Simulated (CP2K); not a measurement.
# A workflow on C5H10 (SMILES C/C=C\CC)

We compute a geometry optimisation (DFTB3-DIAG-D3(0)), then vibrational wavenumbers (DFTB3-DIAG-D3(0)) of C5H10. 

Program for the calculation: CP2K 2026.2.

3 further runs of the same task are left out: 2 that didn't finish, 1 set aside as unsound or not needed.

### 1 The molecule

C5H10: 15 atoms, total charge 0, spin state singlet. SMILES: `C/C=C\CC`. All atoms were displaced at random from a relaxed shape. The run starts from this shape.

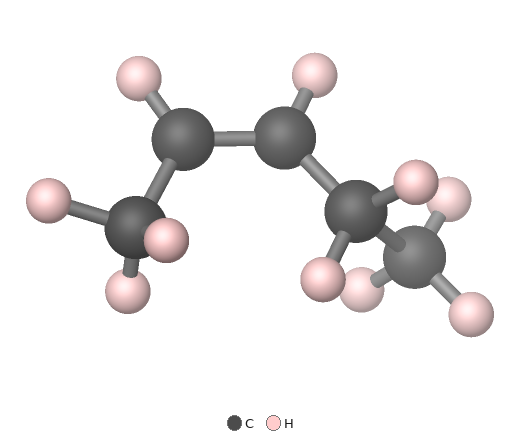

Viewed from a chosen angle; carbon dark grey, hydrogen pink.

### 2 A geometry optimisation at DFTB3-DIAG-D3(0) (run 1)

Input file gas.inp:

```
&GLOBAL
 PROJECT gas
 RUN_TYPE GEO_OPT
 PRINT_LEVEL LOW
&END GLOBAL

&FORCE_EVAL
 METHOD QUICKSTEP
 &DFT
  &QS
   METHOD DFTB
   EPS_DEFAULT 1.0E-10
   &DFTB
    SELF_CONSISTENT T
    DIAGONAL_DFTB3 T
    HB_SR_GAMMA T
    DISPERSION T
    &PARAMETER
     PARAM_FILE_PATH DFTB/scc
     PARAM_FILE_NAME scc_parameter
     UFF_FORCE_FIELD uff_table
     DISPERSION_TYPE D3
     DISPERSION_PARAMETER_FILE dftd3.dat
     D3_SCALING 1.0 1.235 0.673
    &END PARAMETER
   &END DFTB
  &END QS
  &POISSON
   PERIODIC NONE
   POISSON_SOLVER ANALYTIC
  &END POISSON
  &SCF
   SCF_GUESS ATOMIC
   EPS_SCF 1.0E-07
   MAX_SCF 40
   &OT
    MINIMIZER CG
    PRECONDITIONER FULL_SINGLE_INVERSE
   &END OT
   &OUTER_SCF
    EPS_SCF 1.0E-07
    MAX_SCF 10
   &END OUTER_SCF
  &END SCF
  &PRINT
   &MOMENTS
    PERIODIC F
    REFERENCE COM
    MAX_MOMENT 1
   &END MOMENTS
   &MULLIKEN OFF
   &END MULLIKEN
   &HIRSHFELD OFF
   &END HIRSHFELD
  &END PRINT
 &END DFT
 &SUBSYS
  &CELL
   ABC 11.7 10.8 13.8
   PERIODIC NONE
  &END CELL
  &COORD
   UNIT bohr
   C     -2.1423749     0.4367497     3.3010870
   C      0.6286287     0.9598618     2.7549391
   C      1.7011390     0.1046322     0.5774833
   C      0.5303705    -1.2817011    -1.3551188
   C      0.6448785     0.0473887    -3.9905743
   H     -2.4307320     1.1766720     5.4670060
   H     -3.3581038     1.5501386     2.3002597
   H     -2.6304515    -1.4879004     3.3186085
   H      1.7438771     1.9528014     4.0491124
   H      3.6361279     0.5112068     0.2581460
   H     -1.5766117    -1.7166537    -1.0095786
   H      1.3528757    -3.2716318    -1.6274775
   H      2.4943345     0.3658850    -4.4173274
   H     -0.2857833    -1.1225030    -5.4801944
   H     -0.2291973     1.8447355    -3.8436425
  &END COORD
  &TOPOLOGY
   &CENTER_COORDINATES
   &END CENTER_COORDINATES
  &END TOPOLOGY
  &KIND C
   DFTB3_PARAM -0.1492
  &END KIND
  &KIND H
   DFTB3_PARAM -0.1857
  &END KIND
 &END SUBSYS
&END FORCE_EVAL

&MOTION
 &GEO_OPT
  OPTIMIZER LBFGS
  MAX_ITER 100
  MAX_FORCE 1.0E-04
  RMS_FORCE 6.7E-05
 &END GEO_OPT
 &PRINT
  &TRAJECTORY
   &EACH
    GEO_OPT 1
   &END EACH
  &END TRAJECTORY
  &FORCES ON
   &EACH
    GEO_OPT 1
   &END EACH
  &END FORCES
  &RESTART OFF
  &END RESTART
  &RESTART_HISTORY OFF
  &END RESTART_HISTORY
 &END PRINT
&END MOTION
```

Started as:

```sh
$ OMP_NUM_THREADS=1 cp2k.psmp gas.inp > gas.out
```

Standard output:

```text
CP2K| version string:                                       CP2K version 2026.2
[...]
 GLOBAL| Method name                                                        CP2K
[...]
 GLOBAL| Run type                                                        GEO_OPT
[...]
 *** WARNING in qs_kind_types.F:2297 :: Information provided in the input ***
 *** file regarding BASIS for KIND <C> will be ignored!                   ***
 *** WARNING in qs_kind_types.F:2297 :: Information provided in the input ***
 *** file regarding BASIS for KIND <H> will be ignored!                   ***
[...]
                             - Atoms:                                         15
[...]
                             - Spherical basis functions:                     30
[...]
 Number of electrons:                                                         30
[...]
     1 OT CG       0.80E-01    0.0     0.22090171        -8.7389369164 -8.74E+00
[...]
  *** SCF run converged in     3 steps ***
[...]
 ENERGY| Total FORCE_EVAL ( QS ) energy [hartree]            -12.315241545162127
[...]
 OPT| Step number                                                              1
[...]
 OPT| Total energy [hartree]                                      -12.3443294092
[...]
 OPT| Step number                                                             28
[...]
 OPT| Total energy [hartree]                                      -12.3510627211
[...]
 OPT| Step number                                                             29
[...]
 OPT| Total energy [hartree]                                      -12.3510631279
[...]
 ***                    GEOMETRY OPTIMIZATION COMPLETED                      ***
[...]
     7 OT CG       0.20E+00    0.0     0.00000002       -12.3510631279 -4.85E-13
  *** SCF run converged in     7 steps ***
[...]
 TB_DIPOLE| Moment [Debye]         -0.28506429      -0.09447993      -0.15121493
 TB_DIPOLE| Derivative [a.u.]       0.00000000       0.00000000       0.00000000
 ENERGY| Total FORCE_EVAL ( QS ) energy [hartree]            -12.351063127929658
[...]
```

Wall time 6.9 s (1 thread of Intel Xeon Platinum 8259CL at 2.50GHz (Skylake/Cascade Lake), shared host); peak memory 0.19 GiB.

Step by step:

```tsv
step	energy from the first frame kept (eV)	largest force (eV/Å)
1	0.0000	3.8331
3	-0.1587	0.3480
5	-0.1750	0.2192
7	-0.1800	0.0767
9	-0.1808	0.0694
11	-0.1811	0.0354
13	-0.1814	0.0696
15	-0.1818	0.0796
17	-0.1822	0.0352
19	-0.1825	0.2009
21	-0.1829	0.0225
23	-0.1831	0.0294
25	-0.1832	0.0211
27	-0.1832	0.0101
29	-0.1832	0.0048
30	-0.1832	0.0048
```

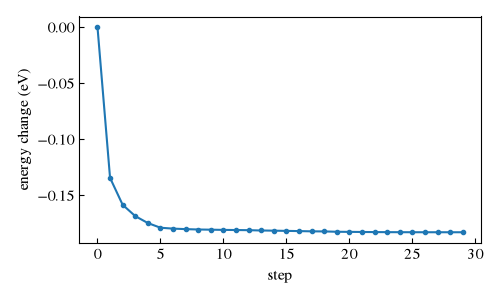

Energy along the run.

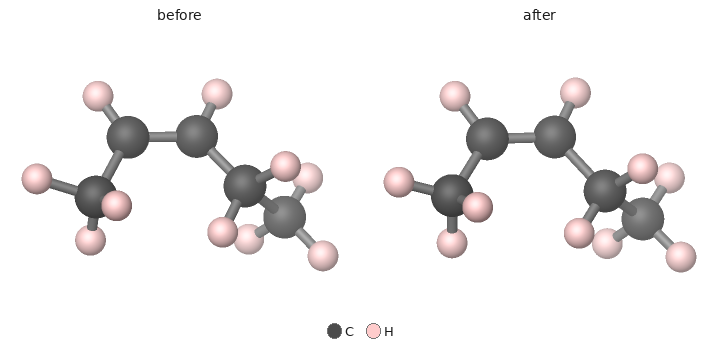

Before and after, at one scale.

After the run. Bond lengths: C1–C2 1.492 Å, C2–C3 1.340 Å, C3–C4 1.495 Å, C4–C5 1.514 Å, C1–H6 1.095 Å, C1–H7 1.099 Å, C1–H8 1.098 Å, C2–H9 1.100 Å, C3–H10 1.101 Å, C4–H11 1.104 Å, C4–H12 1.109 Å, C5–H13 1.096 Å, C5–H14 1.096 Å, C5–H15 1.095 Å. Some angles: C1–C2–C3 124.6°, C2–C3–C4 125.0°, C3–C4–C5 111.6°, C1–C2–H9 116.6°, C3–C2–H9 118.7°, C2–C1–H6 110.8°, C2–C1–H7 111.2°, C2–C1–H8 111.6°, C2–C3–H10 118.9°, C4–C3–H10 116.1°.

### 3 Vibrational wavenumbers at DFTB3-DIAG-D3(0) (run 2)

Input file calc.inp:

```
&GLOBAL
  PROJECT calc
  RUN_TYPE VIBRATIONAL_ANALYSIS
  PRINT_LEVEL LOW
&END GLOBAL

&VIBRATIONAL_ANALYSIS
  DX 0.02
  INTENSITIES T
  NPROC_REP 1
  &PRINT
    &PROGRAM_RUN_INFO ON
    &END PROGRAM_RUN_INFO
  &END PRINT
&END VIBRATIONAL_ANALYSIS

&FORCE_EVAL
  METHOD QUICKSTEP
  &DFT
    CHARGE 0
    MULTIPLICITY 1
    ! Quickstep
    &QS
      METHOD DFTB
      EPS_DEFAULT 1.0E-10
      &DFTB
        SELF_CONSISTENT T
        DIAGONAL_DFTB3 T
        HB_SR_GAMMA T
        DISPERSION T
        &PARAMETER
          PARAM_FILE_PATH DFTB/scc
          PARAM_FILE_NAME scc_parameter
          UFF_FORCE_FIELD uff_table
          DISPERSION_TYPE D3
          DISPERSION_PARAMETER_FILE dftd3.dat
          D3_SCALING 1.0 1.235 0.673
        &END PARAMETER
      &END DFTB
    &END QS
    &POISSON
      PERIODIC NONE
      POISSON_SOLVER ANALYTIC
    &END POISSON
    ! SCF settings
    &SCF
      SCF_GUESS ATOMIC
      EPS_SCF 1.0E-08
      MAX_SCF 150
      ADDED_MOS 4
      &DIAGONALIZATION
        ALGORITHM STANDARD
      &END DIAGONALIZATION
      &MIXING
        METHOD BROYDEN_MIXING
        ALPHA 0.4
        NBUFFER 8
      &END MIXING
      &SMEAR ON
        METHOD FERMI_DIRAC
        ELECTRONIC_TEMPERATURE [K] 300
      &END SMEAR
    &END SCF
    &PRINT
      &MOMENTS
        PERIODIC F
        REFERENCE COM
        MAX_MOMENT 1
      &END MOMENTS
      &MULLIKEN OFF
      &END MULLIKEN
      &HIRSHFELD OFF
      &END HIRSHFELD
    &END PRINT
  &END DFT
  &SUBSYS
    &CELL
      ABC [angstrom] 11.7 10.8 13.7
      PERIODIC NONE
    &END CELL
    &COORD
      UNIT bohr
      C      8.8353295    11.3488995    16.4714387
      C     11.5399282    11.7819322    15.8022829
      C     12.6381727    10.9879335    13.6625970
      C     11.3386723     9.5355713    11.6164734
      C     11.5240734    10.8724410     9.0944279
      H      8.4559802    11.9416480    18.4164507
      H      7.5720721    12.4257165    15.2229968
      H      8.3151975     9.3485281    16.2986006
      H     12.6809127    12.8482782    17.1746852
      H     14.6467041    11.4237554    13.3400907
      H      9.3342304     9.2192179    12.0998540
      H     12.2224273     7.6425324    11.4510921
      H     13.5017530    11.1863018     8.5672057
      H     10.6279444     9.7511814     7.6022813
      H     10.5838647    12.7147879     9.1678192
    &END COORD
    &TOPOLOGY
      &CENTER_COORDINATES
      &END CENTER_COORDINATES
    &END TOPOLOGY
    &KIND C
      DFTB3_PARAM -0.1492
    &END KIND
    &KIND H
      DFTB3_PARAM -0.1857
    &END KIND
  &END SUBSYS
&END FORCE_EVAL
```

Started as:

```sh
$ OMP_NUM_THREADS=1 cp2k.psmp calc.inp > calc.out
```

Standard output:

```text
CP2K| version string:                                       CP2K version 2026.2
 CP2K| Input file name                                                  calc.inp

 GLOBAL| Basis set file name                                           BASIS_SET
 GLOBAL| Potential file name                                           POTENTIAL
 GLOBAL| Coordinate file name                                      __STD_INPUT__
 GLOBAL| Method name                                                        CP2K
 GLOBAL| Project name                                                       calc
 GLOBAL| Run type                                           VIBRATIONAL_ANALYSIS
 GLOBAL| FFT library                                                       FFTW3
 GLOBAL| Diagonalization library                                       ScaLAPACK
 GLOBAL| Global print level                                                  LOW
 GLOBAL| Total number of message passing processes                             1
 GLOBAL| Number of threads for this process                                    1
 GLOBAL| CPU model name           Intel(R) Xeon(R) Platinum 8259CL CPU @ 2.50GHz

 GENERATE|  Preliminary Number of Bonds generated:                             0
 GENERATE|  Achieved consistency in connectivity generation.

 *** WARNING in qs_kind_types.F:2297 :: Information provided in the input ***
[... 2 lines left out ...]
 *** WARNING in qs_kind_types.F:2297 :: Information provided in the input ***
[... 48 lines left out ...]
 SCF PARAMETERS         Density guess:                                    ATOMIC
                        --------------------------------------------------------
                        max_scf:                                             150
                        max_scf_history:                                       0
                        max_diis:                                              4
                        --------------------------------------------------------
                        eps_scf:                                        1.00E-08
                        eps_scf_history:                                0.00E+00
                        eps_diis:                                       1.00E-01
                        eps_eigval:                                     1.00E-05
                        --------------------------------------------------------
                        level_shift [a.u.]:                             0.000000
                        added MOs                                         4    0
                        --------------------------------------------------------
                        Mixing method:                            BROYDEN_MIXING
                                                charge density mixing in g-space
                        --------------------------------------------------------
                        Smear method:                                FERMI_DIRAC
                        Electronic temperature [K]:                        300.0
                        Electronic temperature [a.u.]:                  9.50E-04
                        Accuracy threshold:                             1.00E-10
                        --------------------------------------------------------
                        No outer SCF
```

It took 1.7 s on 1 thread of Intel Xeon Platinum 8259CL at 2.50GHz (Skylake/Cascade Lake), shared host; peak memory 0.21 GiB.

The run stopped without converging.

### 4 Summary of results

| quantity | value |
| --- | --- |
| run 1, DFTB3-DIAG-D3(0): total energy at the end | -12.35106 Eh |
| run 1, DFTB3-DIAG-D3(0): dipole moment (from atomic charges alone) | 0.34 D |
| run 1, DFTB3-DIAG-D3(0): dispersion energy | -10.99 kJ/mol |
| run 2, DFTB3-DIAG-D3(0) | no result (not converged) |

In words: The dipole (run 1, DFTB3-DIAG-D3(0)) comes from point charges on the atoms alone, without atomic dipoles, so it is partial. The optimisation (run 1, DFTB3-DIAG-D3(0)) took 29 steps and changed the energy by -0.975 eV. 1 of the 2 runs did not end normally.
